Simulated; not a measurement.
# From contact to tunnelling in a linear Zr chain, part 5 of 5

How fast does the current decay across a gap in a linear Zr chain?

DFT revPBE, plane waves, PAW; relaxation of a chain's period (the session's first sound run).

So far, conductance of the junction (G₀): step 4 (transmission, stretch of the bond -0.2 Å) 3.95; step 9 (stretch of the bond 1.8 Å) 0.647; step 11 (stretch of the bond 2.5 Å) 0.604; step 12 (stretch of the bond 3.3 Å) 0.591; step 13 (stretch of the bond 4.2 Å) 0.187.

**16. A repeat with changed settings**

This step: DFT revPBE, plane waves, PAW; transmission of a junction in a chain; changed: output.transmission.e_range = [-1, 1], output.transmission.de = 0.1, output.transmission.reduced_basis = false.

The atoms of the transmission run (1.2 Å) are kept and the input is varied, to see whether the result depends on it.

The input, input.yaml:

```yaml
crystal:
  lattice:
    - [7.5, 0.0, 0.0]
    - [0.0, 7.5, 0.0]
    - [0.0, 0.0, 31.9290788838]
  atoms:
    - { symbol: Zr, position: [0.5, 0.5, 0.0], spin: 0.22 }
    - { symbol: Zr, position: [0.5, 0.5, 0.080201392], spin: 0.22 }
    - { symbol: Zr, position: [0.5, 0.5, 0.160402784], spin: 0.22 }
    - { symbol: Zr, position: [0.5, 0.5, 0.240604176], spin: 0.22 }
    - { symbol: Zr, position: [0.5, 0.5, 0.320805568], spin: 0.22 }
    - { symbol: Zr, position: [0.5, 0.5, 0.40100696], spin: 0.22 }
    - { symbol: Zr, position: [0.5, 0.5, 0.518791648], spin: 0.22 }
    - { symbol: Zr, position: [0.5, 0.5, 0.59899304], spin: 0.22 }
    - { symbol: Zr, position: [0.5, 0.5, 0.679194432], spin: 0.22 }
    - { symbol: Zr, position: [0.5, 0.5, 0.759395824], spin: 0.22 }
    - { symbol: Zr, position: [0.5, 0.5, 0.839597216], spin: 0.22 }
    - { symbol: Zr, position: [0.5, 0.5, 0.919798608], spin: 0.22 }
magnetization:
  spin_polarized: true
kpoints:
  mp_grid: { grid: [1, 1, 4] }
scf:
  occupations: { method: fermi_dirac, width: 0.05 }
hamiltonian:
  xc: revpbe
output:
  transmission:
    e_range: [-1, 1]
    de: 0.1
    kmesh: [1, 1]
    reduced_basis: false
    leads: [[11, 0]]
  dos: { projected: true, e_range: [-4, 3] }
  write_potential: true
  write_density: true
  volumetric_format: npy
```

The run is started by

```
$ dft run input.yaml --threads 4 --pin off --max-ram 8192MiB --backend cpu --events-out ev --progress --plain --runs-dir out
```

Numbers of over 12 decimals in the logs are rounded to 6 here.

Output:

```text
[...]
Crystal: 12 atoms, lattice volume = 1796.011 Å³
Basis set: ecut = 420 eV, 35195 PW (Γ)
Bands: 88, of which v1, the nominal top of the filled ones, is band 72 counted from 1 (71 counted from 0)
Symmetry: 16 space group operations
[...]
k-points: 3 of 4
[...]
Starting moments: Σ|m| = 2.64 μB on 12 of 12 sites
[...]
SCF iter   1: F=—  HF=-50216.853083 eV  |F-HF|=—  |Δ(HF+E_count)|=         —  Δρ=1.70e-2 (↑1.56e-2 ↓1.70e-2)  dr2=5.09e1  dr2_m=2.82e-2  M=1.952 μB ∫|m|=1.952 μB  β_m=0.30  ethr=3.10e-3  ⟨swp⟩=6.7  Hψ=1750  notcnv=0
[...]
SCF iter  25: F=-50222.031325 eV  HF=-50222.031325 eV  |F-HF|=1.22e-8  |Δ(HF+E_count)|=   3.60e-8  Δρ=5.10e-7 (↑5.10e-7 ↓3.21e-7)  dr2=2.17e-8  dr2_m=1.63e-9  M=9.732 μB ∫|m|=11.928 μB  ethr=1.02e-11  ⟨swp⟩=4.0  Hψ=1231  notcnv=0
SCF 1 converged in 25 iterations: F = -50222.031325 eV  dr2 = 2.17e-8
[...]
transmission: 12 of 108 steps passed
transmission: 24 of 108 steps passed
[...]
transmission: 108 of 108 steps passed
[...]
SCF converged after 25 iterations
Magnetization: 9.7324 μB (76.8662 up, 67.1338 down)
Absolute magnetization: 11.9736 μB (∫|ρ↑−ρ↓|, with the PAW one-centre terms)
[...]
Per-site moments (μB) at R_I (Å): [(0.158027, 1.056312), (0.350755, 1.056312), (0.178160, 1.056312), (0.294996, 1.056312), (0.160638, 1.056312), (0.915186, 1.056312), (0.915186, 1.056312), (0.160638, 1.056312), (0.294996, 1.056312), (0.178160, 1.056312), (0.350755, 1.056312), (0.158027, 1.056312)]
Free energy (F): -50222.031325 eV
[...]
Internal energy: -50221.854619 eV  (E = F + TS)
E sigma→0 (E₀):  -50221.942972 eV
Entropy (-TS):   -0.176707 eV (-14.726 meV/atom)
Fermi energy:    -0.572965 eV
[...]
--- Band table (eV; the first three rows and the last of 6) ---
  k-point 0 ↑: bands = [... 68 lower, -0.9391, -0.9068, -0.9068, -0.9004, -0.8464, -0.8375, -0.6565, -0.6523, ... 12 higher]
  k-point 1 ↑: bands = [... 68 lower, -0.9434, -0.9434, -0.9375, -0.8658, -0.8147, -0.7721, -0.6628, -0.6531, ... 12 higher]
  k-point 2 ↑: bands = [... 68 lower, -0.9873, -0.9873, -0.9356, -0.8754, -0.8011, -0.6736, -0.6489, -0.6473, ... 12 higher]
  k-point 2 ↓: bands = [... 68 lower, -0.3035, -0.2785, -0.2590, -0.2590, -0.2288, -0.1520, -0.1141, -0.1108, ... 12 higher]
--- Transmission ---
  basis      : 497 plane waves across, 54 finite elements along
  points     : 1, standing for a mesh of 1 x 1
[...]
channels       : 5.000000e0 up, 4.000000e0 down
    conductance    : none, the energies end too early or step too widely for 300 K: set another output.transmission.e_range or a lower de, or, where they end at an eighth of basis.ecutwfc, a higher one
  junction   : crystal 0 to crystal 0, -0.58 to 28.79 Å
    transmission   : 1.173456e0 up, 3.365262e-1 down
[...]
```

Run time: 3.7 min. Hardware: 4 threads of Intel Xeon Platinum 8259CL at 2.50GHz (Skylake/Cascade Lake), shared host; peak memory 3.6 GiB; 13 min of CPU time.

This step gave:

```
energy at zero smearing                                       : -50221.9430 eV
total moment                                                  : 9.732 μB
absolute moment                                               : 11.97 μB
transmission at the energy nearest the Fermi level, spin up   : 1.173
transmission at the energy nearest the Fermi level, spin down : 0.3365
step of the lead's Hamiltonian                                : 384.4 meV
```

The transmission by energy, zero at the Fermi level:

```
energy (eV)  spin up  spin down
     -1.000     1.28       1.01
     -0.900     1.26      1.000
     -0.800     1.33       1.01
     -0.700     1.40      0.990
     -0.600     1.13       1.06
     -0.500    0.849       1.04
     -0.400    0.789      0.697
     -0.300    0.867      0.438
     -0.200     1.08      0.331
     -0.100     1.12      0.305
      0.000     1.17      0.337
      0.100     1.74      0.435
      0.200     1.40      0.647
      0.300     1.72       1.06
      0.400     1.50       1.75
      0.500     1.34       2.64
      0.600     1.49       3.01
      0.700     1.69       2.86
      0.800     1.71       2.26
      0.900     1.53       1.73
      1.000     1.38       1.50
```

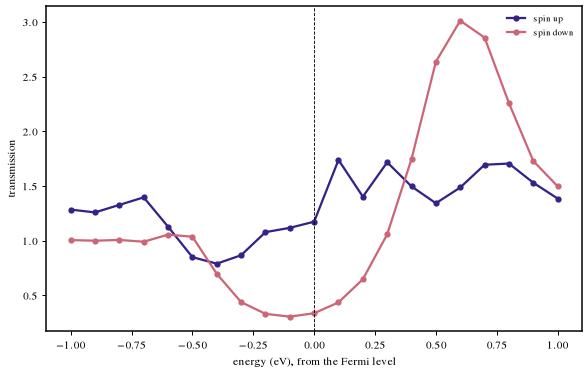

Transmission, plotted against energy.

Site moment by atom:

```
atom  site moment (μB)
 Zr1             0.158
 Zr2             0.351
 Zr3             0.178
 Zr4             0.295
 Zr5             0.161
 Zr6             0.915
 Zr7             0.915
 Zr8             0.161
 Zr9             0.295
Zr10             0.178
Zr11             0.351
Zr12             0.158
```

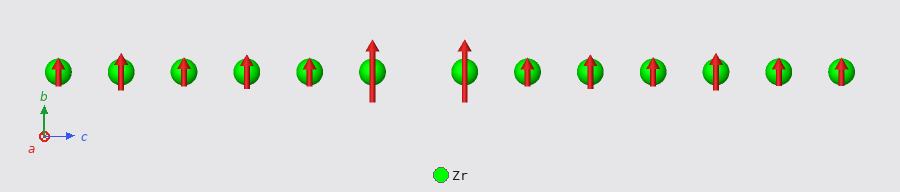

Site moment as arrows, the longest 0.915 μB. Up and down stand for the sign. Arrows give size and sign along the axis of quantisation, drawn up and down the page. Each arrow also spans its atom, so small moments look longer than they are. Some periodic images of atoms are drawn too.

It took 3.7 min against 2.6 min for the run it varies; the program gives no conductance for this window, step and temperature, so that result is lost.

The two runs compared:

```
                                                     quantity  this run  the run it varies  difference
  transmission at the energy nearest the Fermi level, spin up    1.1735             1.1711     0.00234
transmission at the energy nearest the Fermi level, spin down   0.33653            0.33357     0.00295
```

**17. A repeat with changed settings**

This step: DFT revPBE, plane waves, PAW; transmission of a junction in a chain; changed: output.transmission.de = 0.2, output.transmission.e_range = [-2, 2], scf.max_iter = 75.

The input of the transmission run (1.2 Å) is made doubtful on purpose.

input.yaml, as its differences from that of step 16:

```diff
@@ -24,2 +24,3 @@
   occupations: { method: fermi_dirac, width: 0.05 }
+  max_iter: 75
 hamiltonian:
@@ -28,6 +29,6 @@
   transmission:
-    e_range: [-1, 1]
-    de: 0.1
+    e_range: [-2, 2]
+    de: 0.2
     kmesh: [1, 1]
-    reduced_basis: false
+    reduced_basis: true
     leads: [[11, 0]]
```

Output:

```text
[...]
Crystal: 12 atoms, lattice volume = 1796.011 Å³
Basis set: ecut = 420 eV, 35195 PW (Γ)
Bands: 88, of which v1, the nominal top of the filled ones, is band 72 counted from 1 (71 counted from 0)
Symmetry: 16 space group operations
[...]
k-points: 3 of 4
[...]
Starting moments: Σ|m| = 2.64 μB on 12 of 12 sites
[...]
SCF iter   1: F=—  HF=-50216.853083 eV  |F-HF|=—  |Δ(HF+E_count)|=         —  Δρ=1.70e-2 (↑1.56e-2 ↓1.70e-2)  dr2=5.09e1  dr2_m=2.82e-2  M=1.952 μB ∫|m|=1.952 μB  β_m=0.30  ethr=3.10e-3  ⟨swp⟩=6.7  Hψ=1750  notcnv=0
[...]
SCF iter  25: F=-50222.031325 eV  HF=-50222.031325 eV  |F-HF|=1.22e-8  |Δ(HF+E_count)|=   3.60e-8  Δρ=5.10e-7 (↑5.10e-7 ↓3.21e-7)  dr2=2.17e-8  dr2_m=1.63e-9  M=9.732 μB ∫|m|=11.928 μB  ethr=1.02e-11  ⟨swp⟩=4.0  Hψ=1231  notcnv=0
SCF 1 converged in 25 iterations: F = -50222.031325 eV  dr2 = 2.17e-8
[...]
transmission: 82 of 492 steps passed
transmission: 123 of 492 steps passed
[...]
transmission: 492 of 492 steps passed
[...]
SCF converged after 25 iterations
Magnetization: 9.7324 μB (76.8662 up, 67.1338 down)
Absolute magnetization: 11.9736 μB (∫|ρ↑−ρ↓|, with the PAW one-centre terms)
[...]
Per-site moments (μB) at R_I (Å): [(0.158027, 1.056312), (0.350755, 1.056312), (0.178160, 1.056312), (0.294996, 1.056312), (0.160638, 1.056312), (0.915186, 1.056312), (0.915186, 1.056312), (0.160638, 1.056312), (0.294996, 1.056312), (0.178160, 1.056312), (0.350755, 1.056312), (0.158027, 1.056312)]
Free energy (F): -50222.031325 eV
[...]
Internal energy: -50221.854619 eV  (E = F + TS)
E sigma→0 (E₀):  -50221.942972 eV
Entropy (-TS):   -0.176707 eV (-14.726 meV/atom)
Fermi energy:    -0.572965 eV
[...]
--- Band table (eV; the first three rows and the last of 6) ---
  k-point 0 ↑: bands = [... 68 lower, -0.9391, -0.9068, -0.9068, -0.9004, -0.8464, -0.8375, -0.6565, -0.6523, ... 12 higher]
  k-point 1 ↑: bands = [... 68 lower, -0.9434, -0.9434, -0.9375, -0.8658, -0.8147, -0.7721, -0.6628, -0.6531, ... 12 higher]
  k-point 2 ↑: bands = [... 68 lower, -0.9873, -0.9873, -0.9356, -0.8754, -0.8011, -0.6736, -0.6489, -0.6473, ... 12 higher]
  k-point 2 ↓: bands = [... 68 lower, -0.3035, -0.2785, -0.2590, -0.2590, -0.2288, -0.1520, -0.1141, -0.1108, ... 12 higher]
--- Transmission ---
  basis      : 497 plane waves across, 41 finite elements along
  points     : 1, standing for a mesh of 1 x 1
[...]
channels       : 5.000000e0 up, 4.000000e0 down
[...]
junction   : crystal 0 to crystal 0, -0.58 to 28.79 Å
    transmission   : 1.173458e0 up, 3.365310e-1 down
[...]
```

It took 95 s on 4 threads; peak memory 3.6 GiB; 5.5 min of CPU time.

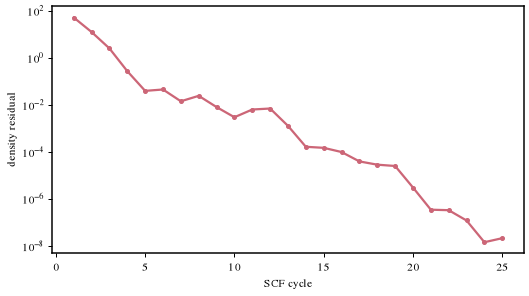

Residual by cycle in this run.

The run finished. A setting was moved off its sound value on purpose, so it serves as a test and not as the result.

The fault put into the input: an energy step too wide for a conductance (output.transmission.de = 0.2 and output.transmission.e_range = [-2, 2]).

**18. Outcome**

| Quantity | Value |
| --- | --- |
| conductance, bond stretched by -0.2 Å | 3.95 G₀ |
| conductance, bond stretched by 0.3 Å | 3.49 G₀ |
| conductance, bond stretched by 0.7 Å | 1.44 G₀ |
| conductance, bond stretched by 1.2 Å | 0.769 G₀ |
| conductance, bond stretched by 1.8 Å | 0.647 G₀ |
| conductance, bond stretched by 2.5 Å | 0.604 G₀ |
| conductance, bond stretched by 3.3 Å | 0.591 G₀ |
| conductance, bond stretched by 4.2 Å | 0.187 G₀ |
| mean slope of −ln G over the 4 widest gaps | 0.48 per Å, one decade in 4.76 Å |

What this shows: The conductance falls from 3.95 G₀ to 0.187 G₀ as the bond goes from -0.2 to 4.2 Å of stretch. The other bonds were kept at the relaxed length, so the jump to contact of a real chain is absent. Transport is coherent and elastic here: the atoms are frozen, so scattering by vibrations plays no part. No search over magnetic orders was made; another may lie lower. In 10 runs the program finds the step of the lead's Hamiltonian too large, so longer leads may change the transmission. One term of the program's error estimate for a conductance, of a junction or of the perfect wire, reaches 128 % in this session. For the perfect chain only parallel moments were started; its antiparallel and spiral orders were not tested. Conductances of a perfect chain off the multiples of half a G0 come from band edges within the thermal window; the square box also splits pairs of bands that an isolated chain keeps degenerate, which moves such edges. The lead's cell of one atom keeps the chain straight and evenly spaced; a zigzag or dimerised form may lie lower.

[Logs are printed without paths, hosts, clocks, repeated set-up lines and the standing remarks that a program may print on its own settings, such as how far it seeks lower states.]

[Hosts, paths, dates, database ids (printed as entryN), source tags and the programs' standing remarks are cut or masked in the printed files.]
